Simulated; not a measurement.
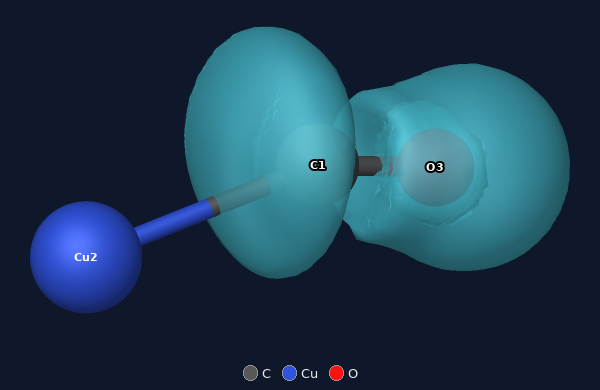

*CCuO (SMILES O=[C+][Cu]) (charge +1, triplet). Isosurface of the ELF at 0.75 (cyan), seen at a tilt. Core shells and regions of very low density are left out.*

Geometry: B3LYP/6-31G*.

These are results of isolated molecule in a Gaussian basis; Kohn-Sham density functional theory, functional PBE0, not measurements.

Question: Identify the bonds, lone pairs and shells in this picture.

Answer: At this value the surface marks out one region on O in which the atom's valence shell and bonds are merged and one region wrapped around C (its valence shell).

Values along some short contacts:
C–O (1.13 Å): the ELF peaks at about 0.85 between the atoms (a multiple bond). C–Cu (2.13 Å): the ELF peaks at about 1 in the valence shell of C, 0.7 Å from its nucleus, and is about 0.40 at the midpoint.

The run behind this (3 atoms in its input) took 18 s (wall time) on one thread of Arm Neoverse V2. The host was shared with other jobs. The program was a development build.
